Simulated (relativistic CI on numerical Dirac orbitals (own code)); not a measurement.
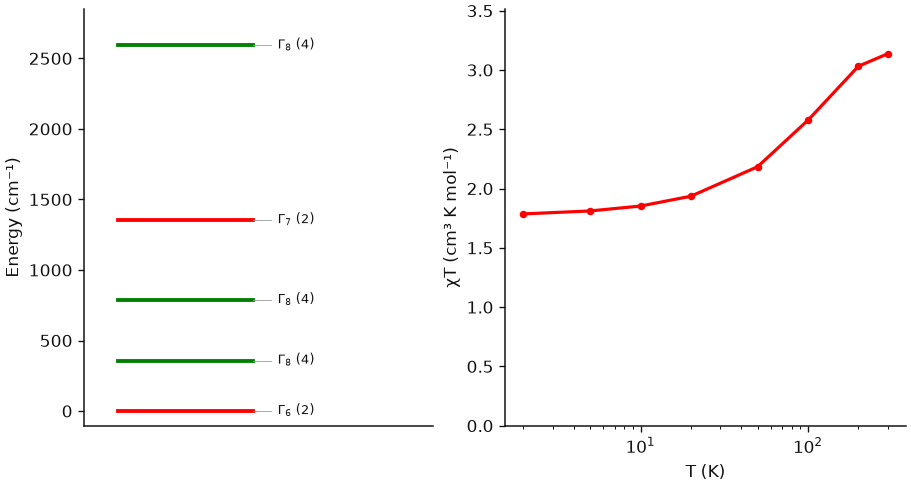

Ni³⁺ (3d⁷) in a field of Oh symmetry with 10Dq = 18,450 cm⁻¹. Labels give the double-group representation and, in brackets, the degeneracy; the lowest 5 of 39 levels are drawn. The calculation used relativistic CI on Dirac orbitals, KLI exchange-only orbitals, Breit term, model QED, valence Slater integrals scaled by 0.75 (in-house radial CI code). One open-shell configuration in a parametric field without covalency; powder susceptibility by Van Vleck's formula.

Q: Describe the ground state and the magnetism.

A: The free ion's lowest level is ⁴F₉/₂. The ground level is Γ₆, a Kramers doublet, with total spin S = 1.50 (from expectation values); its principal g values, for an effective spin of 1/2, are 4.34, 4.34 and 4.34. The next level lies at 357 cm⁻¹ (Γ₈). The field lowers the ground state by 12,600 cm⁻¹ against the free ion. χT is 1.79 cm³ K mol⁻¹ at 2 K, 2.18 at 50 K and 3.14 at 300 K, an effective moment of 5.01 μB at room temperature.
